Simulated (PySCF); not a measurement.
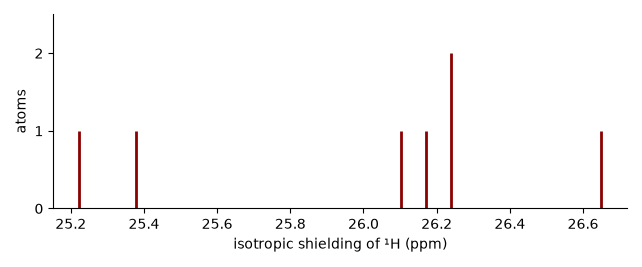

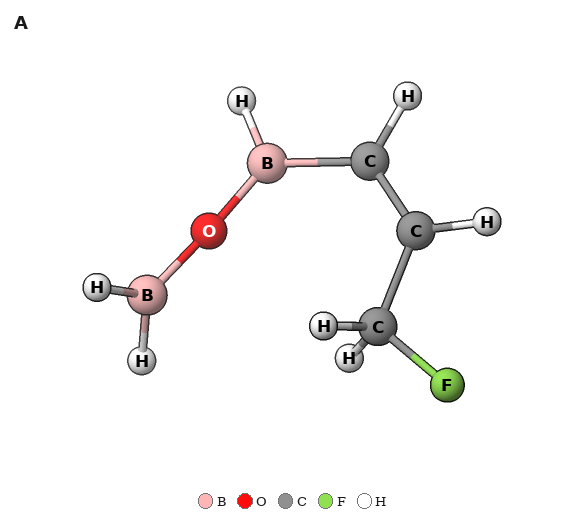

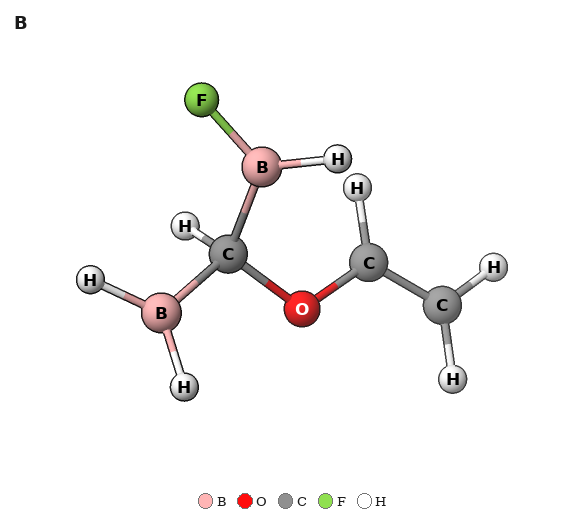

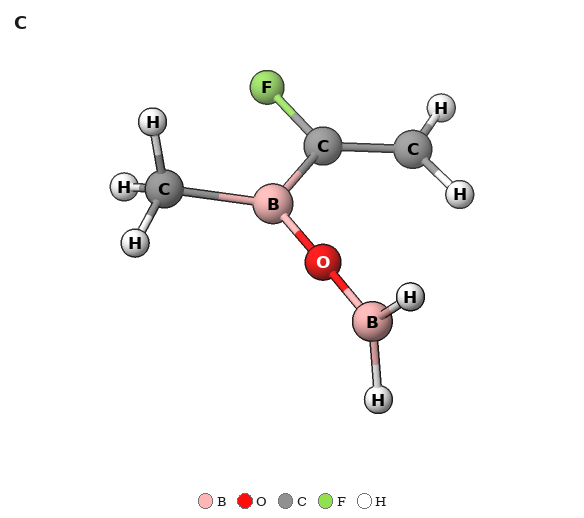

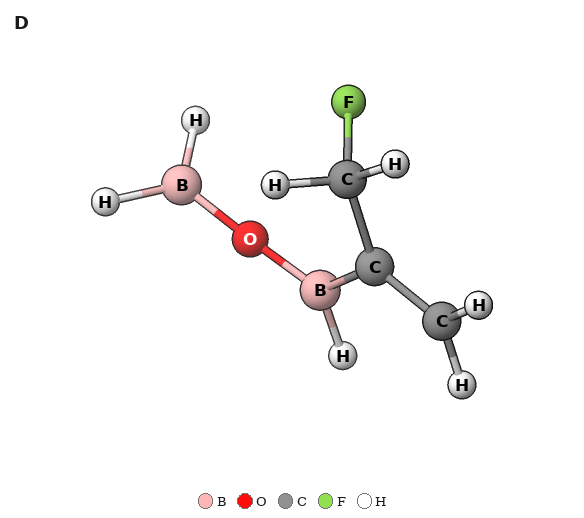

The sticks are computed shieldings of one of the molecules, for one fixed geometry (GFN2-xTB) with near-equal lines merged to their mean. Low shielding means a high chemical shift. Method: GIAO PBE0/pcSseg-1 NMR shielding, non-relativistic, gas phase (PySCF 2.14.0).

### Which molecule gives this pattern?

D, `BOBC(=C)CF`. Its 7 H atoms give lines at 25.22, 25.38, 26.10, 26.17, 26.24 (2 atoms), 26.65 ppm.

The geometry is semi-empirical. Around B such bond lengths and angles can be off by a tenth of an ångström or more and by several degrees, and values that hang on the shape move with them.

Cost: 4 timed runs behind this (PBE0/pcSseg-1 NMR shielding; inputs of 14 atoms) took 30 to 36 s of wall time each, on one thread of Arm Neoverse N1. The hosts were shared, so the times are rough.
